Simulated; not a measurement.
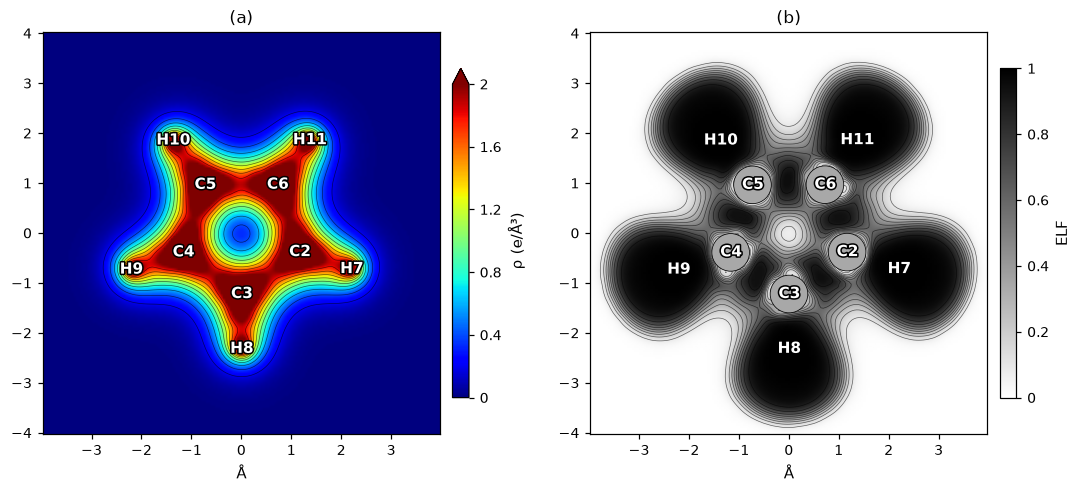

C$_{7}$H$_{5}$O$_{2}$Ru (RuCp(CO)2) (quartet). (a) electron density; (b) ELF on the plane of atoms C6, C5 and H10. Grey discs cover the atomic cores in the ELF map.

Geometry: PBE-D4/def2-SVP; core potentials replace the inner electrons of Ru.

Computed with UKS PBE0-D4/def2-TZVP.

| atom | x (Å) | y (Å) | z (Å) |
| --- | --- | --- | --- |
| Ru | 0.0133 | 0.0068 | -1.0000 |
| C | 1.2112 | -0.0456 | 1.1904 |
| C | 0.3341 | -1.1807 | 1.1512 |
| C | -1.0225 | -0.7120 | 1.1518 |
| C | -0.9852 | 0.7082 | 1.0797 |
| C | 0.4042 | 1.1226 | 1.1026 |
| H | 2.3068 | -0.0764 | 1.2111 |
| H | 0.6475 | -2.2329 | 1.1772 |
| H | -1.9222 | -1.3382 | 1.1395 |
| H | -1.8545 | 1.3773 | 1.0591 |
| H | 0.7652 | 2.1587 | 1.1020 |
| C | 1.4973 | 0.4695 | -2.1138 |
| O | 2.2110 | 0.7154 | -3.0085 |
| C | -1.4514 | -0.4004 | -2.1610 |
| O | -2.1547 | -0.5723 | -3.0810 |

Interpret the plot.

Answer. The section cuts through C and H sites.
C–C (1.42 Å): the density is about 2 e/Å³ at the midpoint; the ELF peaks at about 0.95 between the atoms: a covalent bond.
C–H (1.10 Å): ρ is about 2 e/Å³ halfway; the ELF climbs to about 1 towards the hydrogen, as it does in any bond to H; a covalent bond by its length.

Time and hardware: the PBE0-D4/def2-TZVP single point behind this (15 atoms in its input) took 37 s on 4 threads of Arm Neoverse V2. Command: `dft run in.yaml --threads 4 --pin off --events-out ev --progress --plain --max-ram 6963MiB`. The host was shared with other jobs. The program was a development build.
